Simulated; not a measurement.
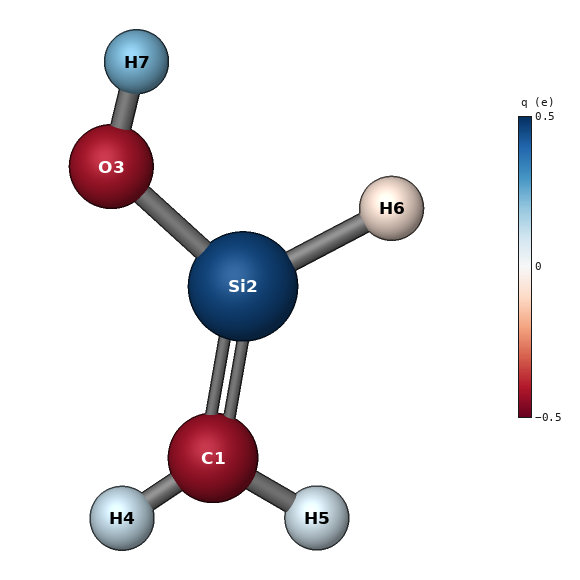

Atoms are coloured by their Mulliken charges. Geometry: atoms displaced at random (about 0.06 Å) from a stationary point of PBE0-D4. Level of theory: RKS PBE0-D4/def2-TZVPP.

Give the Mulliken charges atom by atom.

```json
{"atom": "C1", "value (e)": "−0.42"}
{"atom": "Si2", "value (e)": "0.46"}
{"atom": "O3", "value (e)": "−0.41"}
{"atom": "H4", "value (e)": "0.12"}
{"atom": "H5", "value (e)": "0.09"}
{"atom": "H6", "value (e)": "−0.07"}
{"atom": "H7", "value (e)": "0.23"}
```

Mulliken values depend strongly on the basis set and can even reverse the polarity of a bond.

The PBE0-D4/def2-TZVPP run behind this (7 atoms in its input) took 2.4 s on 2 threads (processor not recorded). The program was a development build.
